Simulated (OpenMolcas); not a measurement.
**Excited-state calculation of MgF$_{2}$ (part 1 of 3)**

The run: excited-state calculation of MgF$_{2}$, SMILES [F][Mg][F]. Method and program: CASSCF/ANO-S-VTZP (OpenMolcas 26.06).

The geometry comes from this level: PBE0-D4/def2-TZVP.

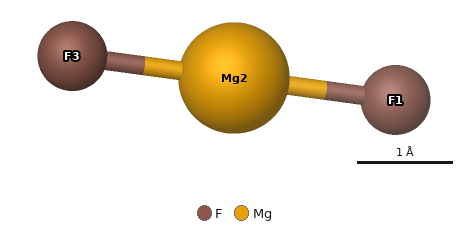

*The input geometry (ball-and-stick view, seen at an oblique angle; atoms are numbered from 1 in the order of the input). Sticks mark near contacts.*

Bond lengths as drawn: F–Mg 1.75 Å.

**Summary**

| quantity | value |
| --- | --- |
| outcome | converged |
| total energy | −398.737886 hartree |
| CASSCF energy | −398.737886 hartree |
| basis functions | 73 |
| hardware | 1 thread of Intel Xeon (Sapphire Rapids), 16 GiB of memory available, shared host |
| wall time | 16 s |
| peak memory | 0.37 GiB |

**Remarks**

The record of the run, not the program, notes: an active orbital turned away from the chosen space.

**The input**
```
* F2Mg CASSCF

&GATEWAY
 COORD = mol.xyz
 BASIS = ANO-S-MB
 GROUP = NoSym

&SEWARD

&RASSCF
 FILEORB = $CurrDir/step1.ScfOrb
 SPIN = 1
 NACTEL = 10 0 0
 INACTIVE = 10
 RAS2 = 9
 CIROOT = 3 3 1
 ORBLISTING = Nothing
>>> COPY $Project.RunFile RUNFIL1
>>> COPY $Project.RasOrb INPORB

&GATEWAY
 COORD = mol.xyz
 BASIS = ANO-S-VTZP
 GROUP = NoSym
 RICD

&SEWARD
>>> COPY $Project.RunFile RUNFIL2

&EXPBAS

&RASSCF
 FILEORB = $Project.ExpOrb
 SPIN = 1
 NACTEL = 10 0 0
 INACTIVE = 10
 RAS2 = 9
 CIROOT = 3 3 1
 ORBLISTING = Nothing
 ORBAPPEAR = Compact
```

**File mol.xyz**
```
3

F     -1.414800     0.734800    -0.700800
Mg    -0.003600    -0.021600    -0.004400
F      1.407500    -0.778000     0.691900
```

Launched with:
```bash
export MOLCAS_MEM=1860
pymolcas step2.input > step2.log
```

**What the program printed**
```
--- Start Module: gateway ---

                                              &GATEWAY

                       available to each process: 1.9 GB of memory, 1 thread

++    Symmetry information:
      ---------------------

                    Character Table for C1

                             E
                    a        1  x, y, xy, Rz, z, xz, Ry, yz, Rx, I
--

++    Basis set information:
      ----------------------

      Basis set label: F.ANO-S...2S1P.

      Electronic valence basis set:
      ------------------
      Associated Effective Charge   9.000000 au
      Associated Actual Charge      9.000000 au
      Nuclear Model: Point charge

      Shell  nPrim  nBasis  Cartesian Spherical Contaminant
         s      10       2        X
         p       6       1        X

      Basis set label: MG.ANO-S...3S2P.

      Electronic valence basis set:
      ------------------
      Associated Effective Charge  12.000000 au
      Associated Actual Charge     12.000000 au
      Nuclear Model: Point charge

      Shell  nPrim  nBasis  Cartesian Spherical Contaminant
         s      13       3        X
         p       8       2        X

      Basis set label: F.ANO-S...2S1P.

      Electronic valence basis set:
      ------------------
      Associated Effective Charge   9.000000 au
      Associated Actual Charge      9.000000 au
      Nuclear Model: Point charge

      Shell  nPrim  nBasis  Cartesian Spherical Contaminant
         s      10       2        X
         p       6       1        X
--

++    Molecular structure info:
      -------------------------

                    ************************************************
                    **** Cartesian Coordinates / bohr, angstrom ****
                    ************************************************

     Center  Label                x              y              z                     x              y              z
        1      F1              -2.673585       1.388571      -1.324320             -1.414800       0.734800      -0.700800
        2      MG2             -0.006803      -0.040818      -0.008315             -0.003600      -0.021600      -0.004400
        3      F3               2.659790      -1.470207       1.307502              1.407500      -0.778000       0.691900

                    ***************************************
                    *    InterNuclear Distances / bohr    *
                    ***************************************

               1 F1            2 MG2           3 F3
    1 F1       0.000000
    2 MG2      3.299507        0.000000
    3 F3       6.598786        3.299279        0.000000

                    *******************************************
                    *    InterNuclear Distances / angstrom    *
                    *******************************************

               1 F1            2 MG2           3 F3
    1 F1       0.000000
    2 MG2      1.746024        0.000000
    3 F3       3.491927        1.745903        0.000000
--

            Nuclear Potential Energy             77.74157549 au

--- Stop Module: gateway /rc=_RC_ALL_IS_WELL_ ---

--- Start Module: seward ---

                                              &SEWARD

                       available to each process: 1.9 GB of memory, 1 thread

               SEWARD will generate:
                  Multipole Moment integrals up to order  2
                  Kinetic Energy integrals
                  Nuclear Attraction integrals (point charge)
                  One-Electron Hamiltonian integrals
                  Velocity integrals
                  Orbital angular momentum around ( -0.0069  -0.0408  -0.0084 )
                  Velocity quadrupole around ( -0.0069  -0.0408  -0.0084 )
                  Two-Electron Repulsion integrals

                   Integrals are discarded if absolute value <: 1.00E-14
                   Integral cutoff threshold is set to       <: 1.00E-16

            Nuclear Potential Energy             77.74157549 au

      Basis set specifications :
      Symmetry species         a
      Basis functions           19

--- Stop Module: seward /rc=_RC_ALL_IS_WELL_ ---

--- Start Module: rasscf ---

                                              &RASSCF

                       available to each process: 1.9 GB of memory, 1 thread

      Header of the ONEINT file:
      --------------------------

      OrdInt status: non-squared

      Cartesian coordinates in angstrom:
      -----------------------------------------------------
      No.  Label        X            Y            Z
      -----------------------------------------------------
       1   F1        -1.41480000   0.73480000  -0.70080000
       2   MG2       -0.00360000  -0.02160000  -0.00440000
       3   F3         1.40750000  -0.77800000   0.69190000
      -----------------------------------------------------
      Nuclear repulsion energy =   77.74157549

++    Wave function specifications:
      -----------------------------

      Number of closed shell electrons          20
      Number of electrons in active shells      10
      Max number of holes in RAS1 space          0
      Max nr of electrons in RAS3 space          0
      Number of inactive orbitals               10
      Number of active orbitals                  9
      Number of secondary orbitals               0
      Spin quantum number                      0.0
      State symmetry                             1
--

++    Orbital specifications:
      -----------------------

      Symmetry species                           1
                                                 a
      Frozen orbitals                            0
      Inactive orbitals                         10
      Active orbitals                            9
      RAS1 orbitals                              0
      RAS2 orbitals                              9
      RAS3 orbitals                              0
      Secondary orbitals                         0
      Deleted orbitals                           0
      Number of basis functions                 19
--

++    CI expansion specifications:
      ----------------------------

      Number of CSFs                          5292
      Number of spin combinations             8001
      Number of determinants                 15876
      Number of root(s) required                 3
      Root chosen for geometry opt.              3
      CI roots used                              1     2     3
      weights                                0.333 0.333 0.333
      highest root included in the CI            3
      max. size of the explicit Hamiltonian    200
--

++    Optimization specifications:
      ----------------------------

      RASSCF algorithm: Conventional
      Maximum number of macro iterations       200
      Maximum number of SX iterations          100
      Threshold for RASSCF energy            1.000E-08
      Threshold for max MO rotation          1.000E-01
      Threshold for max BLB element          1.000E-04
      Level shift parameter                  5.000E-01
      Make Quasi-Newton update
--

      The MO-coefficients are taken from the file:
      step1.ScfOrb
      Title: SCF orbitals

      Total molecular charge    0.00

      ************************************************************************************************************************
      *                                            Wave function control section                                             *
      ************************************************************************************************************************

                                         RASSCF iterations: Energy and convergence statistics
                                         ----------------------------------------------------

          iter iter root      energy       change     param      element    value   shift minimum  type update hh:mm:ss
 Nr of preliminary CI iterations:   6
        1   1    8    0  -398.41445233    0.00E+00   2.69E-01*   9  19 1  8.45E-02*  0.21   0.00    SX    NO    0:00:00
        2   4    8    0  -398.42214126   -7.69E-03* -6.67E-02    9  19 1  1.62E-02*  0.21   0.00    SX    NO    0:00:00
        3   3    7    0  -398.42275660   -6.15E-04* -3.65E-02   10  16 1 -7.45E-03*  0.20   0.00    SX    NO    0:00:00
        4   5    7    0  -398.42292697   -1.70E-04*  2.09E-02   10  16 1 -4.46E-03*  0.20   0.00    SX    NO    0:00:00
        5   4    7    0  -398.42298303   -5.61E-05*  2.91E-02   10  16 1 -2.67E-03*  0.20   2.48    LS   YES    0:00:00
        6   5    6    0  -398.42301341   -3.04E-05*  2.34E-03    9  19 1 -1.20E-03*  0.20   1.06    QN   YES    0:00:00
        7   3    6    0  -398.42301409   -6.82E-07* -6.18E-04    9  19 1 -3.77E-04*  0.20   1.30    QN   YES    0:00:00
        8   4    5    0  -398.42301417   -7.88E-08* -1.00E-03   10  19 1 -2.39E-05   0.20   1.19    QN   YES    0:00:00
        9   4    5    0  -398.42301421   -4.22E-08*  1.50E-03    9  19 1  1.17E-04*  0.20   2.50    LS   YES    0:00:00
       10   4    6    0  -398.42301429   -7.81E-08* -2.24E-03    9  19 1  2.87E-04*  0.20   2.50    LS   YES    0:00:00
       11   6    6    0  -398.42301444   -1.51E-07*  4.12E-03    9  19 1  5.43E-04*  0.20   2.50    QN   YES    0:00:00
       12   6    6    0  -398.42301410    3.47E-07*  4.28E-03    9  19 1  4.85E-04*  0.20  -0.50    LS   YES    0:00:00
       13   6    6    0  -398.42301446   -3.68E-07* -6.34E-03    9  19 1  5.45E-04*  0.20   2.50    LS   YES    0:00:00
       14   7    7    0  -398.42301566   -1.19E-06*  1.32E-02    9  19 1  6.35E-04*  0.20   2.50    QN   YES    0:00:00
       15   8    6    0  -398.42301382    1.84E-06* -1.35E-02    9  19 1 -8.38E-04*  0.20  -0.50    LS   YES    0:00:00
       16   7    7    0  -398.42301571   -1.89E-06* -1.93E-02    9  19 1  6.64E-04*  0.20   2.50    LS   YES    0:00:00
       17   8    7    0  -398.42302119   -5.49E-06* -3.67E-03    9  19 1  2.84E-03*  0.20   2.50    QN   YES    0:00:00
       18   5    8    0  -398.42300385    1.73E-05*  4.32E-02    9  19 1  7.31E-03*  0.20  -0.49    QN   YES    0:00:00
       19   7    8    0  -398.42306869   -6.48E-05* -5.68E-02    9  19 1  4.11E-03*  0.20   2.50    LS   YES    0:00:00
       20   7    9    0  -398.42318805   -1.19E-04* -7.18E-02   10  19 1 -1.43E-03*  0.19   2.50    LS   YES    0:00:00
       21   7    9    0  -398.42337752   -1.89E-04* -2.50E-01*   9  19 1 -4.95E-03*  0.19   2.50    QN   YES    0:00:00
       22   8   10    0  -398.42225333    1.12E-03*  1.08E-01*   9  19 1 -5.31E-02*  0.17   0.20    LS   YES    0:00:00
       23   5    9    0  -398.42320221   -9.49E-04* -3.67E-02    9  19 1 -3.23E-02*  0.17   1.85    SX   YES    0:00:00
       24   4    9    0  -398.42400616   -8.04E-04* -3.22E-02    9  19 1 -1.24E-02*  0.17   1.97    LS   YES    0:00:00
       25   4    9    0  -398.42427076   -2.65E-04* -7.21E-02    9  19 1  6.14E-03*  0.16   1.12    QN   YES    0:00:00
       26   7    9    0  -398.42453715   -2.66E-04*  1.38E-01*   9  19 1  4.94E-03*  0.15   2.25    QN   YES    0:00:00
       27   7    9    0  -398.42479728   -2.60E-04* -8.72E-03    8  19 1  2.92E-03*  0.13   1.06    QN   YES    0:00:00
       28   3    8    0  -398.42481003   -1.28E-05* -2.42E-03    8  19 1  8.42E-04*  0.12   1.24    QN   YES    0:00:00
       29   4    8    0  -398.42481153   -1.50E-06* -1.36E-03    9  19 1 -2.30E-04*  0.12   1.11    QN   YES    0:00:00
       30   5    6    0  -398.42481165   -1.22E-07* -6.50E-04    8  19 1 -6.32E-05   0.12   1.28    QN   YES    0:00:00
       31   4    6    0  -398.42481167   -1.94E-08*  1.11E-04    8  19 1 -3.31E-05   0.12   1.14    QN   YES    0:00:00
       32   1    5    0  -398.42481167   -1.00E-09  -5.49E-05    8  16 1  6.42E-06   0.12   1.00    QN   YES    0:00:00
      Convergence after 32 iterations
       33   1    5    0  -398.42481167   -7.16E-11  -5.49E-05    8  19 1  4.72E-06   0.12   1.00    QN   YES    0:00:00

      ************************************************************************************************************************
                                                      Wave function printout:
                       occupation of active orbitals, and spin coupling of open shells (u,d: Spin up or down)
      ************************************************************************************************************************

      Note: transformation to natural orbitals
      has been made, which may change the order of the CSFs.

      printout of CI-coefficients larger than  0.05 for root  1
      energy=    -398.561295
      conf/sym  111111111     Coeff  Weight
             1  222220000  -0.97892 0.95829
            30  222uu0dd0  -0.06044 0.00365

      printout of CI-coefficients larger than  0.05 for root  2
      energy=    -398.356570
      conf/sym  111111111     Coeff  Weight
            16  222u2d000   0.92689 0.85913
           145  u222du0d0  -0.05965 0.00356
           146  u222ud0d0   0.15752 0.02481
           156  u2222000d  -0.16041 0.02573
           282  2u2d2u0d0   0.06959 0.00484
           327  u22d2ud00  -0.13340 0.01779
           476  u2d222000  -0.08897 0.00792
           766  u22u2dd00   0.14322 0.02051
          1547  022u2d200  -0.06357 0.00404
          3494  uu2u2ddd0  -0.06922 0.00479

      printout of CI-coefficients larger than  0.05 for root  3
      energy=    -398.356570
      conf/sym  111111111     Coeff  Weight
             2  2222ud000  -0.92689 0.85913
           105  2u22du0d0  -0.13340 0.01779
           106  2u22ud0d0   0.14322 0.02051
           116  2u222000d  -0.16041 0.02573
           139  u222dud00   0.06959 0.00484
           277  2u2d2ud00  -0.05965 0.00356
           426  2ud222000  -0.08897 0.00792
           541  2022ud020   0.06357 0.00404
           721  2u2u2dd00   0.15752 0.02481
           909  uu22uddd0   0.06922 0.00479

      Natural orbitals and occupation numbers for root  1
      sym 1:   1.991537   1.991537   1.980425   1.986916   1.986916   0.020476   0.020344   0.020344   0.001505

      Natural orbitals and occupation numbers for root  2
      sym 1:   1.867082   1.986496   1.980141   1.071092   1.964481   0.982960   0.063906   0.049583   0.034260

      Natural orbitals and occupation numbers for root  3
      sym 1:   1.986496   1.867082   1.980141   1.964481   1.071092   0.982960   0.049583   0.063906   0.034260

      ************************************************************************************************************************
      *                                                    Final results                                                     *
      ************************************************************************************************************************

++    Final optimization conditions:
      ------------------------------
```
